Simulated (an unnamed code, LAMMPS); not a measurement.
# A ladder of settings on amorphous Si0.6Ge0.4 (161 atoms), part 2 of 2

One fixed geometry of amorphous Si0.6Ge0.4 (161 atoms) is solved on a ladder of settings. A setting counts as converged where the r.m.s. difference of forces stays under 1 % of the r.m.s. force.

unnamed code; Kohn-Sham DFT, PBE, PAW (set soft_2), plane waves.

The cell: 97 Si and 64 Ge. The quench rate of 10 K/ps is orders of magnitude faster than experiment. The starting topology of bonds comes from the classical model. The Brillouin zone is sampled at Γ only, in a cell whose shortest periodic width is 15 Å.

So far. Step 4 (Functional r2SCAN (500 eV)): Forces differ from the reference by 93 meV/Å r.m.s., 12 % of their size; the pressure by -1.8 GPa. It took 2.1 min and 12 cycles; the reference's time can't be set against it, since the two runs asked for unlike analyses. Step 5 (Dispersion D4): Forces differ from the reference by 64 meV/Å r.m.s., 8.3 % of their size; the pressure by -1.9 GPa.

**6. Cutoff 600 eV**

The basis is enlarged, to see how much basis error the reference still holds. It goes from 420 to 600 eV.

This step: Kohn-Sham DFT, PBE, PAW (set soft_2), plane waves (unnamed code).

Input file input.yaml:

```yaml
crystal:
  lattice:
    - [15.0171, 0.0, 0.0]
    - [0.0, 15.0171, 0.0]
    - [0.0, 0.0, 15.0171]
  atoms:
    [... the 161 atom lines of step 3 ...]
kpoints:
  mp_grid: { grid: [1, 1, 1] }
hamiltonian:
  xc: pbe
scf:
  occupations: { method: fermi_dirac, width: 0.05 }
output:
  forces: true
  stress: true
  populations: true
  dos:
    method: { smearing: { sigma: 0.08 } }
    de: 0.1
    projected: { site_lists: { Ge: [Ge], Si: [Si] } }
  eigenvalues: true
basis:
  ecutwfc: "600 eV"
```

The run is started by

```bash
$ dft run input.yaml --threads 8 --pin off --max-ram 15872MiB --backend cpu --events-out ev --progress --plain --runs-dir out
```

Numbers of over 12 decimals in the logs are rounded to 6 here.

The program printed:

```text
[...]
Crystal: 161 atoms, lattice volume = 3386.556 Å³
Basis set: ecut = 600 eV, 112931 PW (Γ), exchange–correlation on 240×240×240 points (8 copies of the dense FFT grid, shifted against one another)
Bands: 803, of which v1, the nominal top of the filled ones, is band 642 counted from 1 (641 counted from 0)
Symmetry: 1 space group operations
[...]
k-points: 1
[...]
SCF iter   1: F=—  HF=-336497.924320 eV  |F-HF|=—  |Δ(HF+E_count)|=         —  Δρ=3.23e-3  dr2=1.46e0  ethr=1.77e-3  ⟨swp⟩=6.0  Hψ=3164  notcnv=0  defer=32
[...]
SCF iter  10: F=—  HF=-336497.734249 eV  |F-HF|=—  |Δ(HF+E_count)|=   9.59e-8  Δρ=1.34e-6  dr2=1.82e-7  ethr=7.75e-11  ⟨swp⟩=2.0  Hψ=942  notcnv=0  defer=107
SCF iter  11: F=-336497.734249 eV  HF=-336497.734249 eV  |F-HF|=1.89e-8  |Δ(HF+E_count)|=   1.44e-8  Δρ=5.72e-7  dr2=2.96e-8  ethr=7.79e-12  ⟨swp⟩=12.0  Hψ=3369  notcnv=0
SCF 1 converged in 11 iterations: F = -336497.734249 eV  dr2 = 2.96e-8
[...]
SCF converged after 11 iterations
Free energy (F): -336497.734249 eV
[...]
Internal energy: -336497.339779 eV  (E = F + TS)
E sigma→0 (E₀):  -336497.537014 eV
Entropy (-TS):   -0.394471 eV (-2.450 meV/atom)
Fermi energy:    7.319707 eV
[...]
Σ components = -336497.734249   (vs F -336497.734249, Δ=0.00e0)
--- Forces (eV/Å), atoms counted from 1 ---
  atom   1  Si    -0.39430800     2.29539455    -0.12673179
  atom   2  Si     0.68196038     1.04893911     0.13397451
  atom   3  Si    -0.02407622     0.26811657    -0.95992923
  atom   4  Si    -0.28380832     0.89699591     0.17654641
[...]
atom 161  Ge     0.12391865     1.82840554    -0.93574382
  max |Σ_I F_I| component: 4.33e-5 eV/Å
--- Stress (GPa, compression-positive) ---
        1.953870      -0.930671      -0.196214
       -0.930671       1.538071      -0.358825
       -0.196214      -0.358825       2.705423
  P = ⅓ Tr σ = 2.0658 GPa (20.658 kbar)
--- Band table (eV) ---
[...]
--- Löwdin populations: 161 sites ---
  site symbol       q [e]
     0     Si      3.8963
     1     Si      3.9681
     2     Si      3.9349
[...]
160     Ge     14.0102
  spilling = 0.004916 (of n_electrons = 1284.000000)
```

It took 72 s on 8 threads of Intel Xeon at 2.60GHz (Ice Lake), shared host; peak memory 9.3 GiB.

Forces differ from the reference by 0.075 meV/Å r.m.s., 0.0098 % of their size, well within a tolerance of 1 %; the energy by -0.60 meV/atom.

**7. Functional BLYP**

BLYP pairs Becke exchange with LYP correlation, a common choice for molecules and liquids; it tends to underbind solids.

This step: Kohn-Sham DFT, BLYP, PAW (set soft_2), plane waves (unnamed code).

input.yaml, the sections that differ from step 6:

```yaml
hamiltonian:
  xc: blyp
output:
  forces: true
  stress: true
  populations: true
  dos:
    method: { smearing: { sigma: 0.15 } }
    de: 0.1
    projected: { site_lists: { Ge: [Ge], Si: [Si] } }
  eigenvalues: true
# crystal, kpoints, scf: as in step 6
# basis: removed
```

The program printed:

```text
[...]
Crystal: 161 atoms, lattice volume = 3386.556 Å³
Basis set: ecut = 420 eV, 66299 PW (Γ), exchange–correlation on 216×216×216 points (8 copies of the dense FFT grid, shifted against one another)
Bands: 803, of which v1, the nominal top of the filled ones, is band 642 counted from 1 (641 counted from 0)
Symmetry: 1 space group operations
[...]
k-points: 1
[...]
SCF iter   1: F=—  HF=-337496.786462 eV  |F-HF|=—  |Δ(HF+E_count)|=         —  Δρ=7.67e-3  dr2=3.96e0  ethr=1.77e-3  ⟨swp⟩=6.0  Hψ=3159  notcnv=0  defer=29
[...]
SCF iter  10: F=—  HF=-337495.600474 eV  |F-HF|=—  |Δ(HF+E_count)|=   6.89e-8  Δρ=2.14e-6  dr2=3.71e-7  ethr=1.49e-10  ⟨swp⟩=2.0  Hψ=980  notcnv=0  defer=107
SCF iter  11: F=-337495.600473 eV  HF=-337495.600474 eV  |F-HF|=5.55e-8  |Δ(HF+E_count)|=   2.95e-8  Δρ=9.40e-7  dr2=8.47e-8  ethr=7.79e-12  ⟨swp⟩=12.0  Hψ=3665  notcnv=0
SCF 1 converged in 11 iterations: F = -337495.600473 eV  dr2 = 8.47e-8
[...]
SCF converged after 11 iterations
Free energy (F): -337495.600473 eV
[...]
Internal energy: -337495.228645 eV  (E = F + TS)
E sigma→0 (E₀):  -337495.414559 eV
Entropy (-TS):   -0.371828 eV (-2.309 meV/atom)
Fermi energy:    7.765752 eV
[...]
Σ components = -337495.600473   (vs F -337495.600473, Δ=0.00e0)
--- Forces (eV/Å), atoms counted from 1 ---
  atom   1  Si    -0.39324881     2.19327091    -0.17481276
  atom   2  Si     0.62454181     0.89303969     0.23290758
  atom   3  Si     0.09907380     0.28020952    -0.90327891
  atom   4  Si    -0.25305753     1.00639729     0.11395053
[...]
atom 161  Ge     0.15743927     1.86803854    -0.88441996
  max |Σ_I F_I| component: 5.84e-5 eV/Å
--- Stress (GPa, compression-positive) ---
        5.854661      -0.963599      -0.230487
       -0.963599       5.391856      -0.386973
       -0.230487      -0.386973       6.646363
  P = ⅓ Tr σ = 5.9643 GPa (59.643 kbar)
--- Band table (eV) ---
[...]
--- Löwdin populations: 161 sites ---
  site symbol       q [e]
     0     Si      3.8861
     1     Si      3.9663
     2     Si      3.9269
[...]
160     Ge     14.0185
  spilling = 0.004984 (of n_electrons = 1284.000000)
```

Run time: 46 s. Hardware: 8 threads; peak memory 6.1 GiB; 5.7 min of CPU time.

Forces differ from the reference by 63 meV/Å r.m.s., 8.2 % of their size; the pressure by +3.9 GPa.

**8. What each setting buys**

Each row is set against the plane-wave reference (Kohn-Sham DFT, PBE, PAW (set soft_2), plane waves; r.m.s. force component 0.769 eV/Å). Energies are set beside the reference only for runs with its functional, potentials and electron count. The program adds a Pulay correction for the finite basis to its stress, so pressure follows the cutoff otherwise than in a code without one. Times are for 8 threads of Intel Xeon at 2.60GHz (Ice Lake), shared host. The reference's time includes ELF and grids, which some other runs skip.

| run | Δ force, r.m.s. (meV/Å) | share of r.m.s. force (%) | Δ energy (meV/atom) | Δ pressure (GPa) | cycles | time | host memory (GiB) |
| --- | --- | --- | --- | --- | --- | --- | --- |
| reference | - | - | - | - | 11 | 52 s | 6.1 |
| functional r2SCAN (500 eV) | 93.3 | 12.1 | - | -1.81 | 12 | 2.1 min | 12 |
| dispersion D4 ‡ | 63.6 | 8.27 | - | -1.90 | 11 | 46 s | 6.1 |
| cutoff 600 eV | 0.075 | 0.0098 | -0.595 | -3.0e-4 | 11 | 72 s | 9.3 |
| functional BLYP | 63.2 | 8.21 | - | 3.90 | 11 | 46 s | 6.1 |

‡ The program warns that the dispersion model switches parameters near this geometry, so part of these differences may be an artefact.

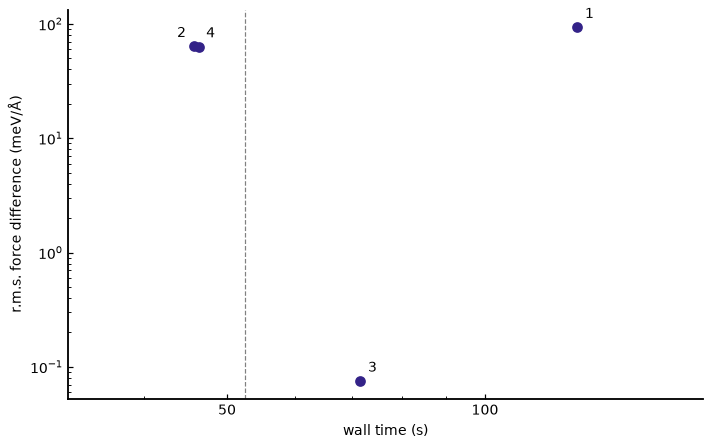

Force difference from the reference against wall time; the dashed line marks the reference's time. Points: 1 functional r2SCAN (500 eV); 2 dispersion D4; 3 cutoff 600 eV; 4 functional BLYP.

**9. The reference in detail**

The comparisons rest on this run, so its electronic structure is set out here.

Neighbours are counted within 2.88 Å (Si-Si), 2.93 Å (Si-Ge), 2.93 Å (Ge-Ge).

Length of the force by element and coordination:

| element | coordination | atoms | mean length of the force (eV/Å) | spread | least | most |
| --- | --- | --- | --- | --- | --- | --- |
| Ge | all | 64 | 1.18 | 0.551 | 0.089 | 2.58 |
| Ge | 4 | 48 | 1.30 | 0.540 | 0.466 | 2.58 |
| Ge | 5 | 15 | 0.863 | 0.371 | 0.392 | 1.75 |
| Ge | 6 | 1 | 0.089 | 0 | 0.089 | 0.089 |
| Si | all | 97 | 1.20 | 0.622 | 0.192 | 3.26 |
| Si | 4 | 70 | 1.25 | 0.661 | 0.258 | 3.26 |
| Si | 5 | 25 | 1.09 | 0.496 | 0.192 | 2.55 |
| Si | 6 | 2 | 0.946 | 0.312 | 0.634 | 1.26 |

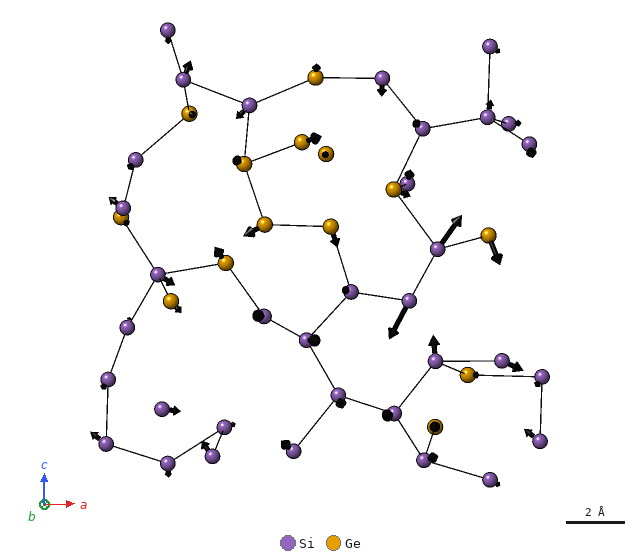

Forces as arrows; the longest in the cell is 3.26 eV/Å. Drawn is a slice 4 Å thick, seen along the normal of the ac plane. Bonds to atoms that aren't drawn are left out.

Löwdin charges by element and coordination (they lack the spilled electrons, 0.039 e an atom on average):

| element | coordination | atoms | mean charge (e) | spread | least | most |
| --- | --- | --- | --- | --- | --- | --- |
| Ge | all | 64 | -2.0e-4 | 0.0313 | -0.074 | 0.0811 |
| Ge | 4 | 48 | 0.0015 | 0.0272 | -0.074 | 0.0491 |
| Ge | 5 | 15 | -0.0081 | 0.0401 | -0.0579 | 0.0811 |
| Ge | 6 | 1 | 0.041 | 0 | 0.041 | 0.041 |
| Si | all | 97 | 0.0652 | 0.0315 | -0.005 | 0.174 |
| Si | 4 | 70 | 0.0655 | 0.0293 | -0.005 | 0.174 |
| Si | 5 | 25 | 0.0661 | 0.0373 | 0.003 | 0.133 |
| Si | 6 | 2 | 0.0403 | 0.0084 | 0.032 | 0.0487 |

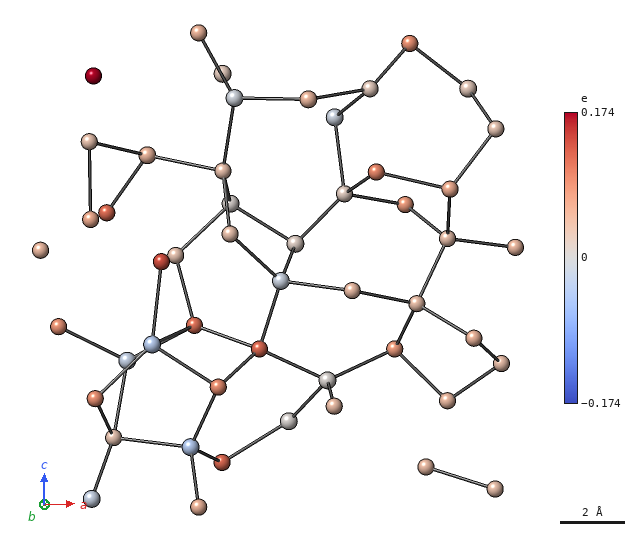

Atoms coloured by Löwdin charge. Drawn is a slice 4 Å thick, seen along the normal of the ac plane. Bonds to atoms that aren't drawn are left out.

States in the cell by windows of 1 eV, zero at the Fermi level; the larger projections on atomic orbitals stand beside the total:

| from (eV) | to (eV) | total | Si p | Ge p | Si s | Ge s |
| --- | --- | --- | --- | --- | --- | --- |
| -14 | -13 | 0.0 | 0.0 | 0.0 | 0.0 | 0.0 |
| -13 | -12 | 10.7 | 1.1 | 0.9 | 3.9 | 4.7 |
| -12 | -11 | 31.1 | 4.9 | 3.7 | 11.1 | 11.3 |
| -11 | -10 | 37.6 | 7.1 | 4.8 | 13.3 | 12.2 |
| -10 | -9 | 55.2 | 11.2 | 7.5 | 21.2 | 15.0 |
| -9 | -8 | 36.4 | 8.6 | 5.1 | 13.3 | 9.3 |
| -8 | -7 | 42.8 | 11.1 | 6.8 | 14.8 | 9.8 |
| -7 | -6 | 43.6 | 13.7 | 8.4 | 13.3 | 7.9 |
| -6 | -5 | 40.8 | 15.4 | 9.3 | 10.6 | 5.2 |
| -5 | -4 | 54.4 | 27.5 | 17.1 | 6.1 | 3.2 |
| -4 | -3 | 76.1 | 42.7 | 25.5 | 4.4 | 2.8 |
| -3 | -2 | 85.3 | 48.4 | 29.4 | 3.9 | 2.6 |
| -2 | -1 | 81.2 | 44.1 | 29.8 | 3.5 | 2.5 |
| -1 | 0 | 49.3 | 22.5 | 18.7 | 3.8 | 2.9 |
| 0 | 1 | 53.9 | 22.6 | 15.6 | 7.3 | 5.0 |
| 1 | 2 | 72.8 | 29.9 | 18.8 | 10.2 | 6.2 |
| 2 | 3 | 89.1 | 37.0 | 23.8 | 9.8 | 5.2 |

Between -25 and -14 eV lie 640 more states.

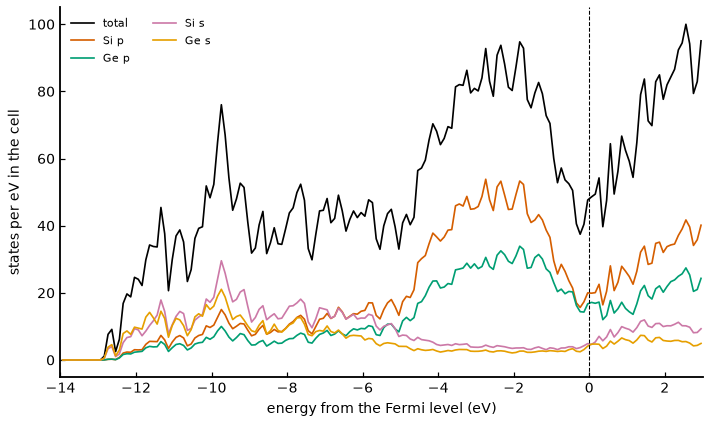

Total and projected density of states, with the broadening of the input.

The levels nearest the highest filled one (over half full), pooled over k-points and spins:

| level less the highest filled one (eV) | occupation |
| --- | --- |
| -0.236 | 1.99 |
| -0.196 | 1.97 |
| -0.119 | 1.89 |
| -0.0864 | 1.79 |
| -0.0276 | 1.46 |
| 0 | 1.21 |
| 0.0385 | 0.832 |
| 0.0909 | 0.4 |
| 0.111 | 0.287 |
| 0.166 | 0.106 |
| 0.235 | 0.027 |
| 0.250 | 0.021 |

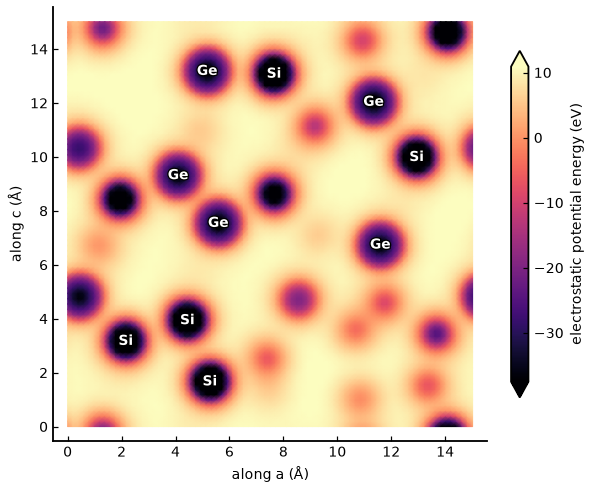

Electrostatic potential energy in the ac plane at fractional y = 0.297, with atoms of Si and Ge within 0.2 Å of it. With pseudopotentials it is smooth inside the atoms' cores, unlike the true potential. The map starts off the cell's origin, so that atoms lie inside it.

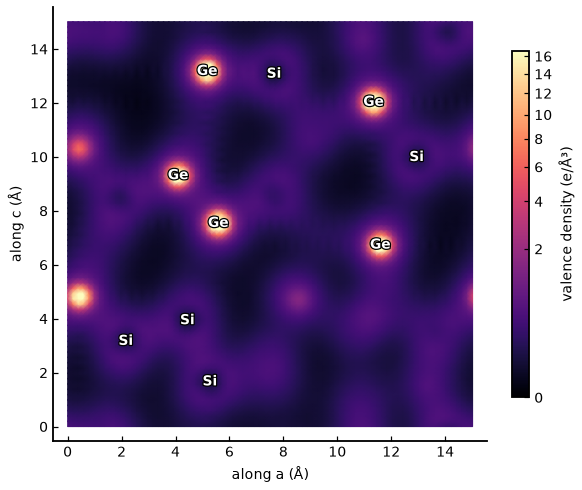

Valence density in the ac plane at fractional y = 0.297, with atoms of Si and Ge within 0.2 Å of it. It is the smooth field of the valence electrons, not physical close to the nuclei. The map starts off the cell's origin, so that atoms lie inside it. The colour scale is stretched toward low values.

Mean Löwdin charges: Ge -0.00, Si +0.07 e (they miss 0.49 % of the electrons, so they add up to more than the cell's charge). Charges this small depend on the projection, at times even in sign.

**10. Structure statistics**

Bonds and neighbours are counted at the geometry of the runs.

Density 3.62 g/cm³, 21.03 Å³ an atom.

g(r), total and by pair (bins of 0.2 Å):

| r (Å) | total | Si-Si | Si-Ge | Ge-Ge |
| --- | --- | --- | --- | --- |
| 2.10 | 0.07 | 0.18 | 0.00 | 0.00 |
| 2.30 | 1.85 | 2.60 | 1.45 | 1.35 |
| 2.50 | 3.31 | 3.12 | 3.44 | 3.42 |
| 2.70 | 0.67 | 0.41 | 0.67 | 1.30 |
| 2.90 | 0.05 | 0.03 | 0.08 | 0.00 |
| 3.10 | 0.21 | 0.15 | 0.23 | 0.28 |
| 3.30 | 0.44 | 0.37 | 0.49 | 0.47 |
| 3.50 | 0.91 | 0.60 | 0.97 | 1.49 |
| 3.70 | 1.53 | 1.48 | 1.50 | 1.72 |
| 3.90 | 1.64 | 1.76 | 1.62 | 1.43 |
| 4.10 | 1.62 | 1.77 | 1.60 | 1.34 |
| 4.30 | 1.22 | 1.48 | 1.09 | 1.00 |
| 4.50 | 0.89 | 1.01 | 0.81 | 0.88 |
| 4.70 | 0.76 | 0.74 | 0.82 | 0.63 |
| 4.90 | 0.81 | 0.74 | 0.88 | 0.76 |
| 5.10 | 0.77 | 0.73 | 0.83 | 0.66 |
| 5.30 | 0.87 | 0.64 | 0.96 | 1.13 |
| 5.50 | 0.90 | 0.93 | 0.93 | 0.78 |
| 5.70 | 0.96 | 0.98 | 0.89 | 1.11 |
| 5.90 | 1.28 | 1.35 | 1.21 | 1.34 |
| 6.10 | 1.09 | 1.06 | 1.16 | 0.95 |
| 6.30 | 0.93 | 0.91 | 0.94 | 0.94 |
| 6.50 | 0.91 | 1.00 | 0.82 | 0.96 |
| 6.70 | 0.95 | 0.87 | 0.96 | 1.13 |
| 6.90 | 1.07 | 1.11 | 1.09 | 0.88 |
| 7.10 | 1.04 | 1.06 | 1.06 | 0.92 |
| 7.30 | 1.03 | 0.96 | 1.06 | 1.07 |

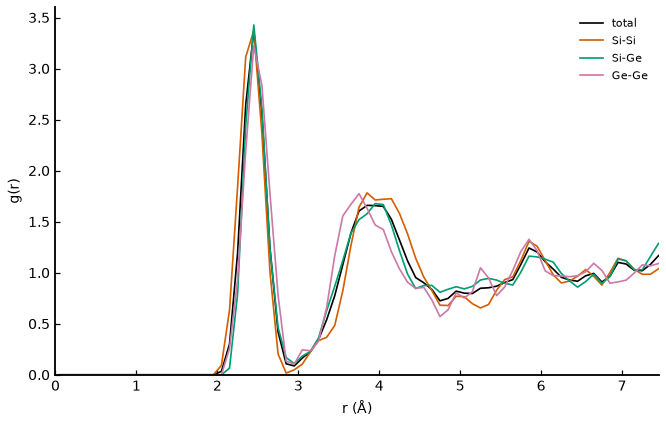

Pair distribution functions, lightly smoothed.

Bonds by pair of elements; cutoffs follow the first minimum of g(r), held within bounds set by covalent radii, and pairs that aren't listed don't count as bonded:

| pair A-B | cutoff (Å) | bonds | mean length (Å) | spread (Å) | shortest (Å) | B about A | A about B |
| --- | --- | --- | --- | --- | --- | --- | --- |
| Si-Si | 2.88 | 129 | 2.43 | 0.114 | 2.14 | 2.66 | 2.66 |
| Si-Ge | 2.93 | 159 | 2.49 | 0.114 | 2.21 | 1.64 | 2.48 |
| Ge-Ge | 2.93 | 57 | 2.50 | 0.127 | 2.24 | 1.78 | 1.78 |

How many atoms have how many bonded neighbours:

| element | mean | 4 | 5 | 6 |
| --- | --- | --- | --- | --- |
| Ge | 4.27 | 48 | 15 | 1 |
| Si | 4.30 | 70 | 25 | 2 |

Rings of the network by King's shortest-path rule, up to 12 atoms, one path for each pair of neighbours; H, halogens, alkali and alkaline-earth atoms are left out, and the last column divides by all other atoms, bonded or not:

| ring size (atoms) | rings | per network atom |
| --- | --- | --- |
| 3 | 8 | 0.05 |
| 4 | 27 | 0.168 |
| 5 | 111 | 0.689 |
| 6 | 155 | 0.963 |
| 7 | 70 | 0.435 |
| 8 | 6 | 0.037 |

First main peaks of g(r), for some of the pairs, lie near 2.4 Å (Si-Si), 2.5 Å (Si-Ge) and 2.5 Å (Ge-Ge). Counting bonds as in the table, 75 % of Ge atoms have 4 and 72 % of Si atoms have 4 bonded neighbours. Rings of 6 atoms are the most common (41 % of those counted); sizes run from 3 to 8.

The surroundings of Ge130, which has 5 bonded neighbours where the commonest count for Ge is 4, nearest first, numbered as they follow in the input and with coordinates relative to it.

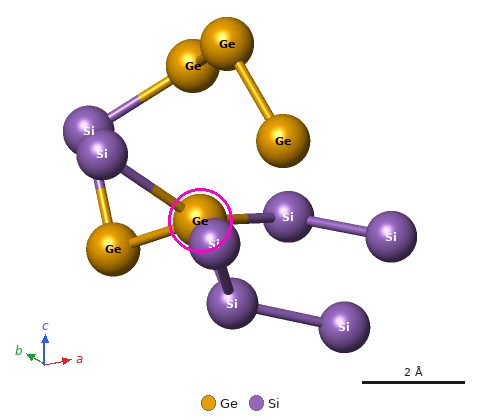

The atoms of the table, within 3.8 Å (arrows a, b, c point along x, y, z); some may hide others; the central atom is ringed.

| atom | x | y | z | distance (Å) | bonds | Löwdin charge (e) | Fx | Fy | Fz (eV/Å) |
| --- | --- | --- | --- | --- | --- | --- | --- | --- | --- |
| Ge130 | 0.00 | 0.00 | 0.00 | 0.00 | 5 | -0.04 | -0.10 | -1.14 | 0.12 |
| Ge135 | -0.79 | 1.95 | -1.08 | 2.36 | 4 | 0.04 | -0.96 | 1.05 | 0.36 |
| Si18 | -0.54 | -2.23 | -0.95 | 2.48 | 4 | 0.06 | 0.84 | 0.78 | 0.16 |
| Ge153 | 1.04 | -1.33 | 1.91 | 2.55 | 4 | 0.05 | 0.39 | -0.34 | 0.03 |
| Si60 | 2.46 | 0.71 | -0.49 | 2.61 | 4 | 0.06 | -0.12 | -1.11 | -1.00 |
| Si37 | -2.19 | 0.18 | 1.64 | 2.74 | 4 | 0.04 | 0.54 | -0.96 | 0.27 |
| Ge113 | 0.90 | 0.70 | 3.33 | 3.52 | 4 | 0.02 | -1.64 | -1.62 | 0.17 |
| Si29 | 1.70 | -2.79 | -1.60 | 3.64 | 4 | 0.07 | 0.30 | 0.04 | -0.18 |
| Si82 | -0.48 | 3.55 | 0.84 | 3.67 | 4 | 0.08 | 0.60 | -0.90 | -0.38 |
| Ge161 | 1.31 | 2.63 | 2.22 | 3.68 | 4 | -0.01 | 0.12 | 1.83 | -0.94 |
| Si31 | -1.64 | -3.28 | 0.76 | 3.75 | 4 | 0.07 | -0.80 | -1.39 | -0.06 |
| Si47 | 3.53 | -1.44 | -0.39 | 3.83 | 4 | 0.07 | -0.83 | 0.11 | 0.64 |

The column of bonds counts only the pairs Si-Si within 2.88 Å, Si-Ge within 2.93 Å, Ge-Ge within 2.93 Å; other neighbours, such as metal atoms beside each other in a compound, aren't counted, and periodic images can show an atom twice.

**11. Outcome**

- free energy per atom: -2090.0474 eV/atom
- pressure: 2.066 GPa
- r.m.s. force component: 0.769 eV/Å
- wall time of the 5 DFT runs: 5.7 min

What this shows: Tightening the reference moves its forces by 0.0098 % with a cutoff of 600 eV, within the tolerance. No finished run tests a denser k-mesh on its own, so convergence there is open, and in a cell without a clear gap sampling can be the largest error. Dispersion D4 (8.3 %) is in doubt, since the dispersion model switches parameters near this geometry. Among the changes of functional, dispersion, potentials or spin set against this reference that can be judged, functional r2SCAN (500 eV) moves the forces most, by 93 meV/Å r.m.s. (12 %). Left aside here: dispersion D4 (64 meV/Å).

Counting bands leaves a spacing of only 0.038 eV (at Γ alone), which the smearing bridges: 8 levels are partly filled by over 2 %, so a gap, if any, is small at this level. Counting bonds as in the table, 75 % of Ge atoms have 4 and 72 % of Si atoms have 4 bonded neighbours.

What to keep in mind: The force components of 0.77 eV/Å r.m.s. come partly from thermal motion and partly from the difference between the classical potential and DFT. The pressure of 2.1 GPa is that of one thermal frame, in which the classical model's bond lengths enter as well as the volume, without the kinetic term.

[Logs are printed without paths, hosts, clocks, repeated set-up lines and the standing remarks that a program may print on its own settings, such as how far it seeks lower states.]

[Hosts, paths, dates, database ids (printed as entryN), source tags and the programs' standing remarks are cut or masked in the printed files.]
